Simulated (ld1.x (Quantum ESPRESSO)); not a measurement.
**La: pseudopotential generation**

Lanthanum (La, Z = 57), core [Kr] 4d10, reference valence 4f0 5s2 5p6 5d1.5 6s1.5 6p0, valence charge 11. Level asked for: RRKJ potential, PBEsol, scalar-relativistic, made with ld1.x (Quantum ESPRESSO) 7.5.

### What the run reported

- outcome: ended with an error
- hardware: 1 CPU thread, shared host

### What went wrong

The generator stopped with the message “compute_phi: phi has nodes before r_c”. In words: the RRKJ expansion in Bessel functions gave a pseudo-wave with a node inside its radius.

### Input
```
 &input
   title='La', zed=57., rel=1, dft='PBESOL', iswitch=3,
   config='[Xe] 4f0 5d1.5 6s1.5 6p0',
   nld=4, rlderiv=2.60, eminld=-5.0, emaxld=5.0, deld=0.02
 /
 &inputp
   pseudotype=2, tm=.false., lloc=1,
   nlcc=.true., new_core_ps=.true.,
   file_pseudopw='La.UPF', file_wfcaegen='ae.wfc', file_wfcncgen='nc.wfc', file_beta='beta', file_chi='chi'
 /
4
5S  1  0   2.00   0.00  1.90  1.90  0.0
5D  3  2   1.50   0.00  2.40  2.40  0.0
4F  4  3   0.00   0.00  1.25  1.25  0.0
5P  2  1   6.00   0.00  2.05  2.05  0.0
 &test
   configts(1)='4f0 5s2 5p6 5d1.5 6s1.5 6p0'
 /
```

Command:
```bash
ld1.x < La.in > La.out
```

### The program's output
```
     Program LD1 v.7.5
     --------------------------- All-electron run ----------------------------

     La
     scalar relativistic calculation

     atomic number is 57.00
     dft =PBESOL   lsd =0 sic =0 latt =0  beta=0.20 tr2=1.0E-14
     Exchange-correlation= PBESOL
                           (   1   4  10   8   0   0   0)
     mesh =1253 r(mesh) = 100.17801 a.u. xmin = -7.00 dx = 0.01250
     1 Ry =  13.60569312 eV, c = 137.03599908

     n l     nl                  e(Ry)          e(Ha)          e(eV)
     1 0     1S 1( 2.00)     -2846.8798     -1423.4399    -38733.7723
     2 0     2S 1( 2.00)      -453.1620      -226.5810     -6165.5826
     2 1     2P 1( 6.00)      -406.1965      -203.0982     -5526.5848
     3 0     3S 1( 2.00)       -96.8595       -48.4297     -1317.8406
     3 1     3P 1( 6.00)       -81.8645       -40.9323     -1113.8235
     4 0     4S 1( 2.00)       -19.4951        -9.7475      -265.2439
     4 1     4P 1( 6.00)       -14.6180        -7.3090      -198.8877
     3 2     3D 1(10.00)       -60.3087       -30.1544      -820.5418
     5 0     5S 1( 2.00)        -2.8015        -1.4007       -38.1158
     5 1     5P 1( 6.00)        -1.5899        -0.7949       -21.6314
     4 2     4D 1(10.00)        -7.5625        -3.7812      -102.8924
     4 3     4F 1( 0.00)        -0.2607        -0.1304        -3.5473
     5 2     5D 1( 1.50)        -0.1914        -0.0957        -2.6048
     6 0     6S 1( 1.50)        -0.2514        -0.1257        -3.4206
     6 1     6P 1( 0.00)        -0.0867        -0.0433        -1.1793

     final scf error:  5.2E-15 reached in  24 iterations

     Etot =  -16979.986222 Ry,   -8489.993111 Ha, -231024.481763 eV

     Ekin =   17960.293521 Ry,    8980.146761 Ha,  244362.242049 eV
     Encl =  -41103.292522 Ry,  -20551.646261 Ha, -559238.784392 eV
     Eh   =    6562.664840 Ry,    3281.332420 Ha,   89289.603878 eV
     Exc  =    -399.652061 Ry,    -199.826030 Ha,   -5437.543297 eV

     normalization and overlap integrals

     s(1S/1S) =  1.000000  <r> =   0.0251  <r2> =    0.0009  r(max) =   0.0161
     s(2S/2S) =  1.000000  <r> =   0.1075  <r2> =    0.0136  r(max) =   0.0914
     s(2P/2P) =  1.000000  <r> =   0.0943  <r2> =    0.0108  r(max) =   0.0729
     s(3S/3S) =  1.000000  <r> =   0.2853  <r2> =    0.0930  r(max) =   0.2610
     s(3P/3P) =  1.000000  <r> =   0.2833  <r2> =    0.0930  r(max) =   0.2546
     s(4S/4S) =  1.000000  <r> =   0.6544  <r2> =    0.4830  r(max) =   0.6108
     s(4P/4P) =  1.000000  <r> =   0.6933  <r2> =    0.5464  r(max) =   0.6341
     s(3D/3D) =  1.000000  <r> =   0.2600  <r2> =    0.0798  r(max) =   0.2111
     s(5S/5S) =  1.000000  <r> =   1.5587  <r2> =    2.7299  r(max) =   1.4112
     s(5P/5P) =  1.000000  <r> =   1.8109  <r2> =    3.7196  r(max) =   1.5792
     s(4D/4D) =  1.000000  <r> =   0.7678  <r2> =    0.6838  r(max) =   0.6750
     s(4F/4F) =  1.000000  <r> =   1.1920  <r2> =    1.9302  r(max) =   0.7460
     s(5D/5D) =  1.000000  <r> =   3.1043  <r2> =   11.7158  r(max) =   2.2411
     s(6S/6S) =  1.000000  <r> =   4.4934  <r2> =   22.8706  r(max) =   3.8843
     s(6P/6P) =  1.000000  <r> =   6.1511  <r2> =   43.4850  r(max) =   5.0503

     ------------------------ End of All-electron run ------------------------

     --------------------- Generating NC pseudopotential ---------------------

      Generating local pot.: lloc=1, matching radius rcloc =   2.0500

      Computing core charge for nlcc:

       r > 1.14 : true rho core
      Core charge pseudized with two Bessel functions
      Integrated core pseudo-charge :  22.37

      Wfc   5S  rcut= 1.881  Estimated cut-off energy=       36.70 Ry
     l=   0 Node at 0.51270673
      This function has    1 nodes for 0 < r <    1.881

 %%%%%%%%%%%%%%%%%%%%%%%%%%%%%%%%%%%%%%%%%%%%%%%%%%%%%%%%%%%%%%%%%%%%%%%%%%%%%%
     Error in routine compute_phi (1):
     phi has nodes before r_c
 %%%%%%%%%%%%%%%%%%%%%%%%%%%%%%%%%%%%%%%%%%%%%%%%%%%%%%%%%%%%%%%%%%%%%%%%%%%%%%

     stopping ...
```

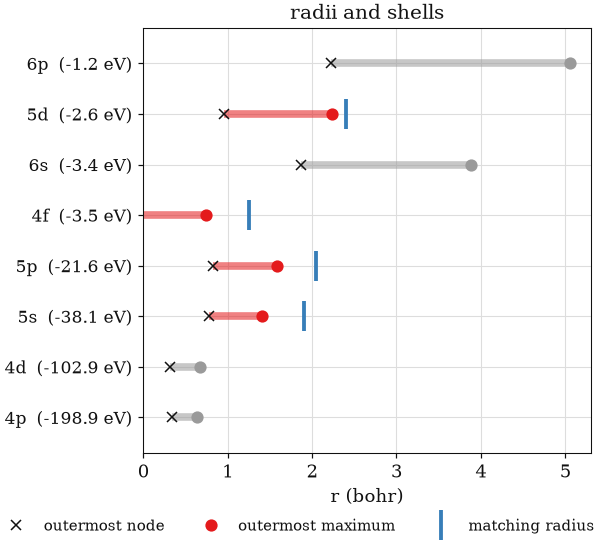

Fig. 1: Outer shells of the all-electron reference atom: each bar runs from the outermost node (or the nucleus) to the outermost maximum of u(r); the tick is the radius chosen for the pseudo-wave. Shells without a tick have no pseudo-wave of their own. Levels, nodes and maxima are from ld1.x, scalar-relativistic.

- Radii against the shells: 5s: 1.90 bohr, outside the maximum; 5p: 2.05 bohr, outside the maximum; 4f: 1.25 bohr, outside the maximum; 5d: 2.40 bohr, outside the maximum.

Time and hardware: the calculation behind this lasted 0.14 s of wall time on one thread (processor not recorded).
